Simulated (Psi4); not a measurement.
Run report: C2H2, excited-state calculation (part 1 of 3)

C2H2, computed with EOM-CC2/aug-cc-pVDZ, RHF (Psi4 1.11).

The geometry comes from this level: PBE0-D4/def2-TZVP.

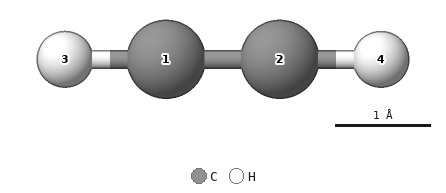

Figure 1. The structure as given in the input (ball-and-stick view, seen on its broad side; atoms are numbered from 1 in the order of the input).

### Key numbers

```tsv
quantity	value
outcome	converged
total energy	−77.099228 hartree
SCF energy	−76.828667 hartree
MP2 energy	−77.096024 hartree
basis functions	64
T1 diagnostic	0.011
HOMO of the SCF reference	−11.22 eV
LUMO of the SCF reference	1.02 eV
lowest excitation	7.42 eV
hardware	1 thread of Intel Xeon (Granite Rapids), 192 GiB of memory available, shared host
wall time	16 s
peak memory	0.36 GiB
```

### Notes

Settings noted for this run: diis_max_vecs set to 3.

### Input (c2h2.inp)
```
memory 1600 mb

molecule {
  0 1
  C      0.29385241    -1.02442053     0.37870112
  C     -0.29385241     1.02442053    -0.37870112
  H      0.81673963    -2.84687241     1.05238848
  H     -0.81673963     2.84687241    -1.05238848
  units bohr
  symmetry c1
}

set {
  basis aug-cc-pVDZ
  reference rhf
  scf_type pk
  roots_per_irrep [4]
  diis_max_vecs 3
}

properties('eom-cc2', properties=['oscillator_strength'])
```

Run as:
```bash
psi4 -n 1 c2h2.inp c2h2.out
```

### What the program printed
```
Psi4 1.11 release

   => Loading Basis Set <=

    Name: AUG-CC-PVDZ
    Role: ORBITAL
    Keyword: BASIS

         ---------------------------------------------------------
                                   SCF
                              RHF Reference
                        1 Threads,   1525 MiB Core
         ---------------------------------------------------------

  ==> Geometry <==

    Molecular point group: c1
    Full point group: S2

    Geometry (in Bohr), charge = 0, multiplicity = 1:

       Center              X                  Y                   Z               Mass
    ------------   -----------------  -----------------  -----------------  -----------------
         C            0.000000000000    -1.131017771495    -0.000000000000    12.000000000000
         C           -0.000000000000     1.131017771495     0.000000000000    12.000000000000
         H            0.000116845406    -3.143130229567    -0.000034591074     1.007825032230
         H           -0.000116845406     3.143130229567     0.000034591074     1.007825032230

  Running in c1 symmetry.

  Rotational constants: A = 3315820516.85664  B =      1.18939  C =      1.18939 [cm^-1]
  Rotational constants: A = 99405798303528.18750  B =  35656.97408  C =  35656.97407 [MHz]
  Nuclear repulsion =   24.845404823087964

  Charge       = 0
  Multiplicity = 1
  Electrons    = 14
  Nalpha       = 7
  Nbeta        = 7

  ==> Algorithm <==

  SCF Algorithm Type is PK.
  DIIS enabled.
  MOM disabled.
  Fractional occupation disabled.
  Guess Type is SAD.
  Energy threshold   = 1.00e-10
  Density threshold  = 1.00e-10
  Integral threshold = 1.00e-12

  ==> Primary Basis <==

  Basis Set: AUG-CC-PVDZ
    Blend: AUG-CC-PVDZ
    Number of shells: 28
    Number of basis functions: 64
    Number of Cartesian functions: 68
    Spherical Harmonics?: true
    Max angular momentum: 2

  ==> Integral Setup <==

  Using in-core PK algorithm.
   Calculation information:
      Number of atoms:                   4
      Number of AO shells:              28
      Number of primitives:             64
      Number of atomic orbitals:        68
      Number of basis functions:        64

      Integral cutoff                 1.00e-12
      Number of threads:                 1

  Performing in-core PK
  Using 4328480 doubles for integral storage.
  We computed 82621 shell quartets total.
  Whereas there are 82621 unique shell quartets.

  ==> DiskJK: Disk-Based J/K Matrices <==

    J tasked:                  Yes
    K tasked:                  Yes
    wK tasked:                  No
    Memory [MiB]:             1144
    Schwarz Cutoff:          1E-12

  Minimum eigenvalue in the overlap matrix is 3.4406070426E-05.
  Reciprocal condition number of the overlap matrix is 5.2324438052E-06.
    Using symmetric orthogonalization.

  ==> Pre-Iterations <==

  SCF Guess: Superposition of Atomic Densities via on-the-fly atomic UHF (no occupation information).

   -------------------------
    Irrep   Nso     Nmo
   -------------------------
     A         64      64
   -------------------------
    Total      64      64
   -------------------------

  ==> Iterations <==

                        Total Energy        Delta E     RMS |[F,P]|

   @RHF iter SAD:   -75.88856707944932   -7.58886e+01   0.00000e+00
   @RHF iter   1:   -76.78248867005674   -8.93922e-01   4.28377e-03 ADIIS/DIIS
   @RHF iter   2:   -76.82373789534809   -4.12492e-02   1.42717e-03 ADIIS/DIIS
   @RHF iter   3:   -76.82852712178587   -4.78923e-03   1.78157e-04 ADIIS/DIIS
   @RHF iter   4:   -76.82866569549610   -1.38574e-04   1.72134e-05 DIIS
   @RHF iter   5:   -76.82866706022411   -1.36473e-06   3.94018e-06 DIIS
   @RHF iter   6:   -76.82866713900150   -7.87774e-08   7.33572e-07 DIIS
   @RHF iter   7:   -76.82866714105053   -2.04903e-09   1.73794e-07 DIIS
   @RHF iter   8:   -76.82866714116641   -1.15875e-10   6.37987e-08 DIIS
   @RHF iter   9:   -76.82866714118688   -2.04778e-11   1.04967e-08 DIIS
   @RHF iter  10:   -76.82866714118730   -4.12115e-13   2.61494e-09 DIIS
   @RHF iter  11:   -76.82866714118735   -5.68434e-14   3.99182e-10 DIIS
   @RHF iter  12:   -76.82866714118745   -9.94760e-14   7.96228e-11 DIIS
  Energy and wave function converged.

  ==> Post-Iterations <==

    Orbital Energies [Eh]
    ---------------------

    Doubly Occupied:

       1A    -11.251840     2A    -11.247981     3A     -1.035572
       4A     -0.766285     5A     -0.680042     6A     -0.412349
       7A     -0.412349

    Virtual:

       8A      0.037534     9A      0.039861    10A      0.108569
      11A      0.108569    12A      0.120118    13A      0.120118
      14A      0.130519    15A      0.138873    16A      0.177872
      17A      0.232962    18A      0.232962    19A      0.260111
      20A      0.333933    21A      0.358128    22A      0.390160
      23A      0.390160    24A      0.427966    25A      0.427966
      26A      0.489568    27A      0.489568    28A      0.533877
      29A      0.542397    30A      0.574767    31A      0.597254
      32A      0.597254    33A      0.676616    34A      0.771036
      35A      0.771036    36A      0.833371    37A      0.851371
      38A      0.851371    39A      0.863597    40A      0.863597
      41A      0.990480    42A      1.188181    43A      1.188181
      44A      1.256201    45A      1.400350    46A      1.559583
      47A      1.559583    48A      1.650596    49A      1.653332
      50A      1.653332    51A      1.678443    52A      1.905448
      53A      1.905448    54A      1.940690    55A      1.940690
      56A      2.161997    57A      2.161997    58A      2.493623
      59A      2.576140    60A      2.635226    61A      2.796334
      62A      2.796334    63A      3.889134    64A      4.059575

    Final Occupation by Irrep:
              A
    DOCC [     7 ]
    NA   [     7 ]
    NB   [     7 ]

  @RHF Final Energy:   -76.82866714118745

   => Energetics <=

    Nuclear Repulsion Energy =             24.8454048230879643
    One-Electron Energy =                -151.7353084651696520
    Two-Electron Energy =                  50.0612365008942461
    Total Energy =                        -76.8286671411874522

Computation Completed

Properties will be evaluated at   0.000000,   0.000000,   0.000000 [a0]

Properties computed using the SCF density matrix

 Multipole Moments:

 ------------------------------------------------------------------------------------
     Multipole            Electronic (a.u.)      Nuclear  (a.u.)        Total (a.u.)
 ------------------------------------------------------------------------------------

 L = 1.  Multiply by 2.5417464519 to convert [e a0] to [Debye]
 Dipole X            :          0.0000000            0.0000000            0.0000000
 Dipole Y            :          0.0000000            0.0000000            0.0000000
 Dipole Z            :         -0.0000000            0.0000000           -0.0000000
 Magnitude           :                                                    0.0000000

 ------------------------------------------------------------------------------------

	total time  =          1 seconds =       0.02 minutes
 MINTS: Wrapper to libmints.

   Calculation information:
      Number of threads:                 1
      Number of atoms:                   4
      Number of AO shells:              28
      Number of SO shells:              28
      Number of primitives:             64
      Number of atomic orbitals:        68
      Number of basis functions:        64

      Number of irreps:                  1
      Integral cutoff                 1.00e-12
      Number of functions per irrep: [  64 ]

 OEINTS: Overlap, kinetic, potential, dipole, and quadrupole integrals
         stored in file 35.

      Computing two-electron integrals...done
      Computed 1573434 non-zero two-electron integrals.
        Stored in file 33.

	Wfn Parameters:
	--------------------
	Wavefunction         = EOM_CC2
	Number of irreps     = 1
	Number of MOs        = 64
	Number of active MOs = 64
	AO-Basis             = NONE
	Semicanonical        = false
	Reference            = RHF
	Print Level          = 1

	IRREP	# MOs	# FZDC	# DOCC	# SOCC	# VIRT	# FZVR
	-----	-----	------	------	------	------	------
	 A	   64	    0	    7	    0	    57	    0
	Transforming integrals...
	IWL integrals will be deleted.
	(OO|OO)...
	Presorting SO-basis two-electron integrals.
	Sorting File: SO Ints (nn|nn) nbuckets = 1
	Constructing frozen core operators
	Starting first half-transformation.
	Sorting half-transformed integrals.
	First half integral transformation complete.
	Starting second half-transformation.
	Two-electron integral transformation complete.
	(OO|OV)...
	Starting second half-transformation.
	Two-electron integral transformation complete.
	(OO|VV)...
	Starting second half-transformation.
	Two-electron integral transformation complete.
	(OV|OO)...
	Starting first half-transformation.
	Sorting half-transformed integrals.
	First half integral transformation complete.
	Starting second half-transformation.
	Two-electron integral transformation complete.
	(OV|OV)...
	Starting second half-transformation.
	Two-electron integral transformation complete.
	(OV|VV)...
	Starting second half-transformation.
	Two-electron integral transformation complete.
	(VV|OO)...
	Starting first half-transformation.
	Sorting half-transformed integrals.
	First half integral transformation complete.
	Starting second half-transformation.
	Two-electron integral transformation complete.
	(VV|OV)...
	Starting second half-transformation.
	Two-electron integral transformation complete.
	(VV|VV)...
	Starting second half-transformation.
	Two-electron integral transformation complete.
	Frozen core energy     =      0.00000000000000

	Size of irrep 0 of <ab|cd> integrals:     10.556 (MW) /     84.448 (MB)
	Total:                                    10.556 (MW) /     84.448 (MB)

	Size of irrep 0 of <ia|bc> integrals:      1.296 (MW) /     10.371 (MB)
	Total:                                     1.296 (MW) /     10.371 (MB)

	Size of irrep 0 of tijab amplitudes:       0.159 (MW) /      1.274 (MB)
	Total:                                     0.159 (MW) /      1.274 (MB)

	Nuclear Rep. energy          =     24.84540482308796
	SCF energy                   =    -76.82866714118745
	One-electron energy          =   -151.73530849234081
	Two-electron energy          =     50.06123652806550
	Reference energy             =    -76.82866714118734

	total time  =          2 seconds =       0.03 minutes
            **************************
            *                        *
            *        CCENERGY        *
            *                        *
            **************************

    Nuclear Rep. energy (wfn)     =   24.845404823087964
    SCF energy          (wfn)     =  -76.828667141187452
    Reference energy    (file100) =  -76.828667141187339

    Input parameters:
    -----------------
    Wave function   =     EOM_CC2
    Reference wfn   =     RHF
    Brueckner       =     No
    Memory (Mbytes) =     1600.0
    Maxiter         =     50
    R_Convergence   =     1.0e-07
    E_Convergence   =     1.0e-08
    Restart         =     Yes
    DIIS            =     Yes
    AO Basis        =     NONE
    ABCD            =     NEW
    Cache Level     =     2
    Cache Type      =     LOW
    Print Level     =     1
    Num. of threads =     1
    # Amps to Print =     10
    Print MP2 Amps? =     No
    Analyze T2 Amps =     No
    Print Pair Ener =     No
    Local CC        =     No
    SCS-MP2         =     False
    SCSN-MP2        =     False
    SCS-CCSD        =     False

MP2 correlation energy -0.2673564925018080
                Solving CC Amplitude Equations
                ------------------------------
  Iter             Energy              RMS        T1Diag      D1Diag    New D1Diag    D2Diag
  ----     ---------------------    ---------   ----------  ----------  ----------   --------
     0        -0.267356492501808    0.000e+00    0.000000    0.000000    0.000000    0.160300
     1        -0.267272744281246    2.962e-02    0.007916    0.019767    0.019767    0.160300
     2        -0.270100874468560    8.975e-03    0.009390    0.023149    0.023149    0.163206
     3        -0.270585900654357    3.224e-03    0.010414    0.025572    0.025572    0.163734
     4        -0.270561650570799    5.732e-04    0.010491    0.025704    0.025704    0.163707
     5        -0.270559767029111    1.892e-04    0.010512    0.025739    0.025739    0.163705
     6        -0.270561210535383    2.630e-05    0.010513    0.025740    0.025740    0.163705
     7        -0.270561166030611    5.463e-06    0.010513    0.025740    0.025740    0.163705
     8        -0.270561144563339    1.059e-06    0.010513    0.025740    0.025740    0.163705
     9        -0.270561148815122    2.336e-07    0.010513    0.025740    0.025740    0.163705
    10        -0.270561146810258    4.332e-08    0.010513    0.025740    0.025740    0.163705

    Iterations converged.

    Largest TIA Amplitudes:
              6  29         0.0200798691
              5  30        -0.0200798656
              6   5         0.0085856522
              5   4         0.0085856516
              6  41         0.0085441421
              5  42         0.0085440970
              6  49         0.0070958194
              5  48         0.0070958194
              6  26         0.0057350116
              5  27        -0.0057350087

    Largest TIjAb Amplitudes:
      6   6  10  10        -0.0572252552
      5   5   9   9        -0.0572252551
      5   6   9  10        -0.0456495072
      6   5  10   9        -0.0456495072
      5   5   2   9        -0.0323493489
      5   5   9   2        -0.0323493489
      6   6   3  10        -0.0323493487
      6   6  10   3        -0.0323493487
      5   6   2  10        -0.0260121877
      6   5  10   2        -0.0260121877

    SCF energy       (wfn)                    =  -76.828667141187452
    Reference energy (file100)                =  -76.828667141187339

    Opposite-spin MP2 correlation energy      =   -0.202618039319821
    Same-spin MP2 correlation energy          =   -0.064738453181987
    Singles MP2 correlation energy            =   -0.000000000000000
    MP2 correlation energy                    =   -0.267356492501808
      * MP2 total energy                      =  -77.096023633689143
    CC2 correlation energy                    =   -0.270561146810258
      * CC2 total energy                      =  -77.099228287997590

			**************************
			*                        *
			*         CCHBAR         *
			*                        *
			**************************

	**********************************************************
	*  CCEOM: An Equation of Motion Coupled Cluster Program  *
	**********************************************************

	Nuclear Rep. energy (wfn)     =   24.845404823087964
	SCF energy          (wfn)     =  -76.828667141187452
	Reference energy    (file100) =  -76.828667141187339
	CC2 energy          (file100) =   -0.270561146810258

	Input parameters:
	-----------------
	Reference wfn   =     RHF
	Reference EOM wfn=     RHF
	Memory (Mbytes) =  1600.0
	ABCD            =     NEW
	Cache Level     =    2
	Cache Type      =     LRU
	Num. of threads =     1
	Local CC        =     No

	CCEOM parameters:
	-----------------
	States sought per irrep     = A 4,
	Max. number of iterations   =    80
	Vectors stored per root     =    12
	Print HbarSS iterations?    =     0
	Excitation range for HBarSS =     2
	Eigenvalue tolerance        = 1.0e-05
	Eigenvalue toleranceSS      = 1.0e-06
	Residual vector tolerance   = 1.0e-04
	Residual vector toleranceSS = 1.0e-06
	Complex tolerance           = 1.0e-12
	Root for properties         =     4
	Sym of state for properties =      A
	Guess vectors taken from    = SINGLES
	Restart EOM CC3             = NO
	Collapse with last vector   = YES

Fae   dot Fae   total  123.8359002495
Fmi   dot Fmi   total  255.4122156286
Fme   dot Fme   total    0.0000720068
WMBIJ dot WMBIJ total    0.0000000000
Wmbij dot Wmbij total    0.0000000000
WMbIj dot WMbIj total    0.0000000000
WmBiJ dot WmBiJ total    0.0000000000
Symmetry of ground state: A
Symmetry of excited state: A
Symmetry of right eigenvector: A
Seeking states with multiplicity of 1
Obtaining initial guess from singles-singles block of Hbar...Done.
```
